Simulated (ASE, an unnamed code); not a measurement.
# A ladder of settings on random fluorite-type alloy of CaF2 and CdF2 (96 atoms), part 3 of 3

One fixed geometry of random fluorite-type alloy of CaF2 and CdF2 (96 atoms) is solved on a ladder of settings. A setting counts as converged where the r.m.s. difference of forces stays under 1 % of the r.m.s. force.

unnamed code; Kohn-Sham DFT, PBE, PAW (set soft_2), plane waves.

The cell: 20 Ca, 64 F and 12 Cd. The host structure and its lattice constant were typed by rule, without a check against the phase diagram. Only the Γ point is sampled in the main run, in a cell whose shortest periodic width is 11 Å.

So far. Step 7 (Dispersion D3(BJ)): Forces differ from the reference by 2.3 meV/Å r.m.s., 0.28 % of their size; the pressure by -1.9 GPa. Step 8 (Functional HSE06): Forces differ from the reference by 48 meV/Å r.m.s., 5.9 % of their size; the pressure by -2.5 GPa and the gap by +2.0 eV. It took 4.7 min and 18 cycles; the reference's time can't be set against it, since the two runs asked for unlike analyses.

## Step 10: The reference in detail

The comparisons rest on this run, so its electronic structure is set out here.

Length of the force by element:

```csv
element,coordination,atoms,mean length of the force (eV/Å),spread,least,most
Ca,all,20,1.47,0.781,0.428,4.13
Cd,all,12,1.39,0.497,0.775,2.27
F,all,64,1.09,0.657,0.198,3.82
```

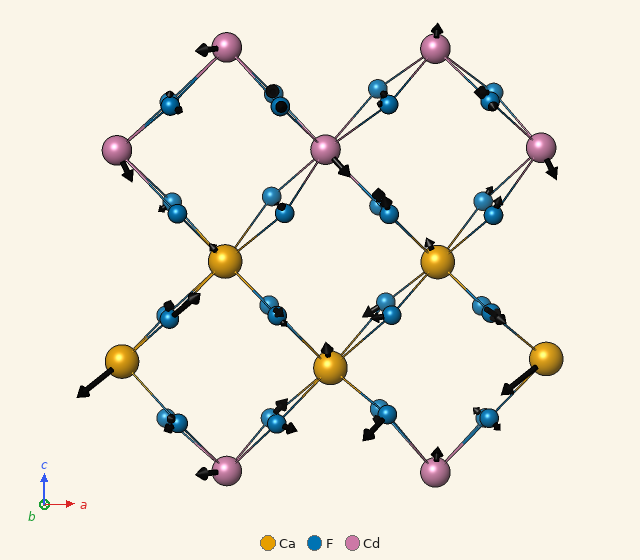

Forces as arrows; the longest in the cell is 4.13 eV/Å. Drawn is a slice 4 Å thick, seen along the normal of the ac plane.

Löwdin charges by element (they lack the spilled electrons, 0.061 e an atom on average):

```csv
element,coordination,atoms,mean charge (e),spread,least,most
Ca,all,20,1.74,0.0026,1.73,1.74
Cd,all,12,1.55,0.0067,1.54,1.56
F,all,64,-0.743,0.0155,-0.769,-0.703
```

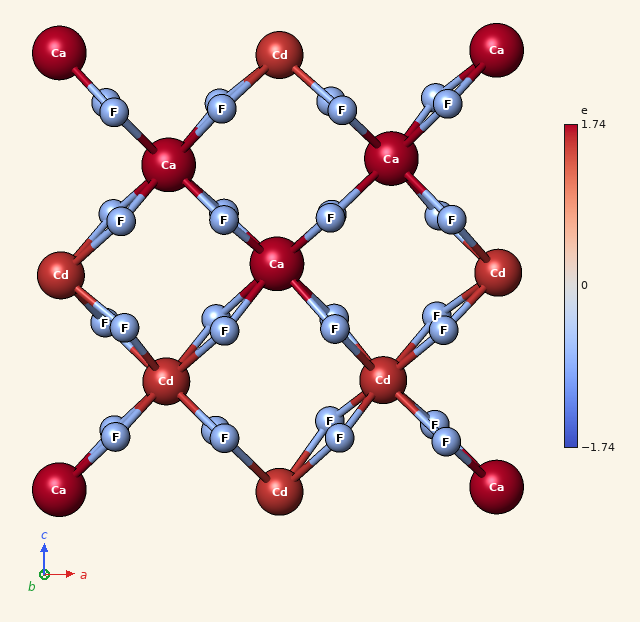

Atoms coloured by Löwdin charge. Drawn is a slice 4 Å thick, seen along the normal of the ac plane.

Charge against the make-up of the first shell:

```csv
Ca neighbours of F,atoms,mean charge (e)
0,1,-0.703
1,7,-0.716
2,23,-0.735
3,25,-0.751
4,8,-0.767
```

Density of states as counts of states in windows of 1 eV (from the Fermi level), total and the larger projections:

```csv
from (eV),to (eV),total,F p,Cd d
-10,-7,0.0,0.0,0.0
-7,-6,10.0,2.0,8.0
-6,-5,86.2,12.3,73.2
-5,-4,30.3,7.4,21.6
-4,-3,51.0,43.9,3.0
-3,-2,124.4,114.4,4.8
-2,-1,126.4,117.9,5.4
-1,0,74.6,70.2,3.5
0,1,1.1,1.0,0.0
1,3,0.0,0.0,0.0
3,4,2.0,0.2,0.0
4,5,1.4,0.3,0.0
```

With fixed occupations the program's Fermi level is the highest filled level; weight inside the gap is the broadening of levels at its edges.

Between -26 and -10 eV lie 248 more states.

The stored curve holds about 752 of the 888 electrons; the rest, give or take the few that broadening carries across the Fermi level, lie in deeper levels below its range.

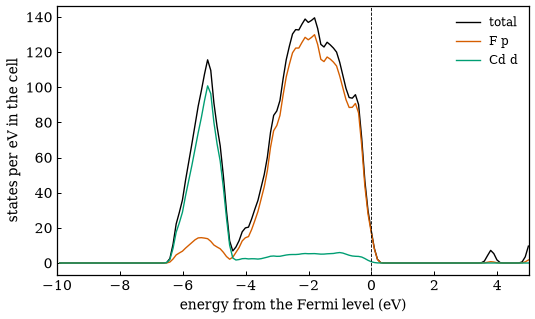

Total and projected density of states, with the broadening of the input.

The levels nearest the highest filled one (over half full), pooled over k-points and spins:

```csv
level less the highest filled one (eV),occupation
-0.296,2
-0.275,2
-0.212,2
-0.158,2
-0.0698,2
0,2
3.80,0
5.04,0
5.14,0
5.48,0
5.73,0
5.80,0
```

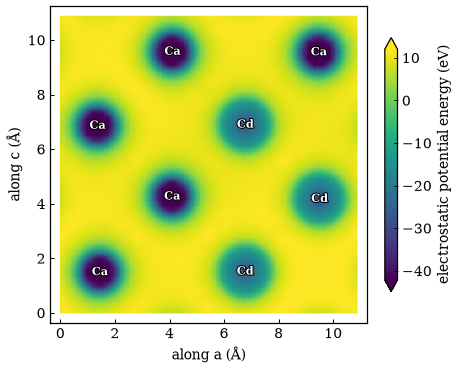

Electrostatic potential energy in the ac plane at fractional y = 0.003, with atoms of Ca and Cd within 0.2 Å of it. With pseudopotentials it is smooth inside the atoms' cores, unlike the true potential. The map starts off the cell's origin, so that atoms lie inside it.

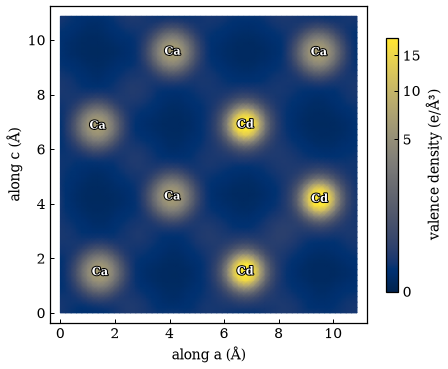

Valence density in the ac plane at fractional y = 0.003, with atoms of Ca and Cd within 0.2 Å of it. It is the smooth field of the valence electrons, not physical close to the nuclei. The map starts off the cell's origin, so that atoms lie inside it. The colour scale is stretched toward low values.

Mean Löwdin charges: Ca +1.74, Cd +1.55, F -0.74 e (they miss 0.66 % of the electrons, so they add up to more than the cell's charge). The charge on F changes by -0.017 e for each Ca neighbour that takes the place of another kind, on average.

## Step 11: Structure statistics

Bonds and neighbours are counted at the geometry of the runs.

Density 4.35 g/cm³, 13.38 Å³ an atom.

g(r), total and by pair (bins of 0.2 Å):

```csv
r (Å),total,F-F,F-Ca,F-Cd,Ca-Ca,Ca-Cd,Cd-Cd
1.90,0.03,0.00,0.11,0.00,0.00,0.00,0.00
2.10,0.58,0.00,1.31,1.31,0.00,0.00,0.00
2.30,2.79,0.09,6.03,6.46,0.00,0.00,0.00
2.50,2.13,1.22,3.62,3.51,0.00,0.00,0.00
2.70,1.76,3.56,0.51,0.29,0.00,0.00,0.00
2.90,0.67,1.51,0.00,0.00,0.00,0.00,0.00
3.10,0.06,0.14,0.00,0.00,0.00,0.00,0.00
3.30,0.00,0.00,0.00,0.00,0.00,0.00,0.00
3.50,0.15,0.30,0.00,0.00,0.40,0.00,0.00
3.70,1.57,2.40,0.00,0.00,4.04,4.92,5.09
3.90,2.04,2.81,0.00,0.00,7.41,7.20,6.60
4.10,0.58,1.00,0.05,0.04,0.78,1.43,0.44
4.30,0.82,0.03,1.98,1.56,0.00,0.00,0.00
4.50,2.75,0.62,5.38,5.88,0.00,0.00,0.00
4.70,1.57,1.60,1.98,1.86,0.00,0.00,0.00
4.90,0.30,0.59,0.07,0.09,0.00,0.00,0.00
5.10,0.08,0.14,0.00,0.00,0.00,0.24,0.00
5.30,0.38,0.55,0.00,0.00,1.35,1.12,1.24
5.50,0.54,0.76,0.01,0.02,1.60,1.84,1.65
5.70,0.54,0.32,0.92,0.75,0.16,0.26,0.00
5.90,2.10,1.42,3.17,3.51,0.00,0.00,0.00
6.10,1.76,2.75,1.30,1.09,0.00,0.00,0.00
6.30,0.53,1.10,0.06,0.08,0.13,0.11,0.00
6.50,0.86,1.30,0.00,0.00,2.64,2.54,2.50
6.70,1.62,2.29,0.07,0.10,5.24,4.91,5.57
6.90,1.04,0.54,1.62,1.52,0.77,0.90,0.91
7.10,1.25,0.04,2.69,2.95,0.00,0.00,0.00
7.30,0.31,0.02,0.74,0.54,0.00,0.00,0.13
```

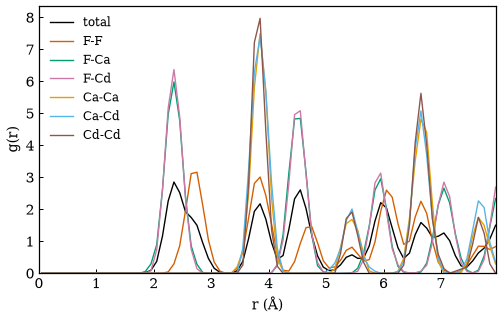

Pair distribution functions, lightly smoothed.

Bonds by pair of elements; cutoffs follow the first minimum of g(r), held within bounds set by covalent radii, and pairs that aren't listed don't count as bonded:

```csv
pair A-B,cutoff (Å),bonds,mean length (Å),spread (Å),shortest (Å),B about A,A about B
F-Ca,3.08,160,2.36,0.134,1.93,2.5,8
F-Cd,2.91,96,2.36,0.122,2.05,1.5,8
```

How many atoms have how many bonded neighbours:

```csv
element,mean,4,8
Ca,8,0,20
Cd,8,0,12
F,4,64,0
```

Bond angles (no mean is given where the spread exceeds 20°):

```csv
angle,count,mean (°),spread (°)
F-Ca-F,560,-,-
F-Cd-F,336,-,-
Ca-F-Cd,188,109,4.3
Ca-F-Ca,146,110,4.6
Cd-F-Cd,50,110,5.2
```

First main peaks of g(r), for some of the pairs, lie near 2.72 Å (F-F), 2.33 Å (F-Ca), 2.36 Å (F-Cd), 3.86 Å (Ca-Ca), 3.83 Å (Ca-Cd) and 3.82 Å (Cd-Cd). Counting bonds as in the table, all Ca atoms have 8, all Cd atoms have 8 and all F atoms have 4 bonded neighbours.

The surroundings of Ca28, which bears the longest force, nearest first, numbered as they follow in the input and with coordinates relative to it.

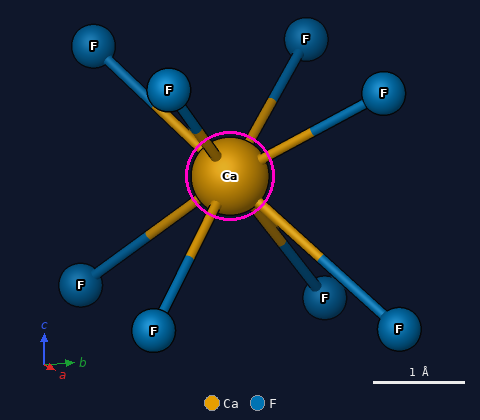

The atoms of the table, within 2.6 Å (arrows a, b, c point along x, y, z); some may hide others; the central atom is ringed.

```csv
atom,x,y,z,distance (Å),bonds,Löwdin charge (e),Fx,Fy,Fz (eV/Å)
Ca28,0.00,0.00,0.00,0.00,8,1.74,-2.77,1.82,-2.46
F36,1.14,-1.02,1.17,1.93,4,-0.74,1.98,-2.57,2.02
F29,1.23,1.43,1.05,2.16,4,-0.77,0.30,0.81,0.73
F80,-1.49,-1.16,1.29,2.29,4,-0.74,0.77,-0.96,-0.51
F26,1.35,-1.25,-1.49,2.37,4,-0.73,-0.68,0.56,-0.43
F75,-1.56,1.30,1.26,2.39,4,-0.77,1.38,1.46,-0.99
F78,-1.55,-1.30,-1.40,2.46,4,-0.74,0.50,0.08,-0.56
F33,1.24,1.61,-1.60,2.59,4,-0.75,0.28,-0.76,0.02
F83,-1.46,1.49,-1.63,2.65,4,-0.75,-0.54,-0.15,0.46
```

The column of bonds counts only the pairs F-Ca within 3.08 Å, F-Cd within 2.91 Å; other neighbours, such as metal atoms beside each other in a compound, aren't counted, and periodic images can show an atom twice.

## Step 12: Outcome

```json
{
 "free energy per atom": "-1950.5600 eV/atom",
 "density": "4.351 g/cm³",
 "pressure": "6.18 GPa",
 "r.m.s. force component": "0.8004 eV/Å",
 "gap (highest filled to lowest empty level)": "3.805 eV",
 "wall time of the 7 DFT runs": "8.8 min"
}
```

In words: Tightening the reference moves its forces by 0.055 % with a cutoff of 500 eV and 0.27 % with the k-mesh 2×2×2, within the tolerance. Accuracy low had no effect here: forces stay within 0.002 meV/Å and the energy within 0.002 meV/atom. Among the changes of functional, dispersion, potentials or spin set against this reference, functional HSE06 moves the forces most, by 48 meV/Å r.m.s. (5.9 %). The gap changes by +2.04 eV with HSE06.

Between filled and empty levels lie 3.80 eV (at Γ alone); a semilocal functional tends to put such gaps too low. Counting bonds as in the table, all Ca atoms have 8, all Cd atoms have 8 and all F atoms have 4 bonded neighbours.

**Limits.** The geometry was built by rule, was displaced at random and isn't relaxed at this level: its force components are 0.80 eV/Å r.m.s. The pressure of 6.2 GPa belongs to a cell and atoms that aren't relaxed at this level.

Measured cost of this study's runs, whether or not they are used above (Ca5Cd3F16, 96 atoms), on shared hosts:

| program | run | level | k-mesh | cutoff | hardware | wall time |
| --- | --- | --- | --- | --- | --- | --- |
| ASE | building the cell | – | – | – | 1 thread of Intel Xeon at 2.80GHz (Skylake/Cascade Lake) | 2 s |
| unnamed code | SCF and DOS | PBE | 1×1×1 | 420 eV | 8 threads of Arm Neoverse V2 | 15 s |
| unnamed code | SCF and DOS | PBE | 1×1×1 | 1050 eV | 8 threads of Arm Neoverse V2 | 54 s |
| unnamed code | SCF and DOS | PBE | 1×1×1 | 500 eV | 8 threads of Arm Neoverse V2 | 17 s |
| unnamed code | SCF and DOS (altered settings) | PBE | 1×1×1 | 420 eV | 8 threads of Arm Neoverse V2 | 14 s |
| unnamed code | SCF and DOS | PBE | 2×2×2 | 420 eV | 8 threads of Arm Neoverse V2 | 2.3 min |
| unnamed code | SCF and DOS | PBE+D3(BJ) | 1×1×1 | 420 eV | 8 threads of Arm Neoverse V2 | 14 s |
| unnamed code | SCF and DOS | HSE06 | 1×1×1 | 420 eV | 8 threads of Arm Neoverse V2 | 4.7 min |

[Logs are printed without paths, hosts, clocks, repeated set-up lines and the standing remarks that a program may print on its own settings, such as how far it seeks lower states.]

[Hosts, paths, dates, database ids (printed as entryN), source tags and the programs' standing remarks are cut or masked in the printed files.]
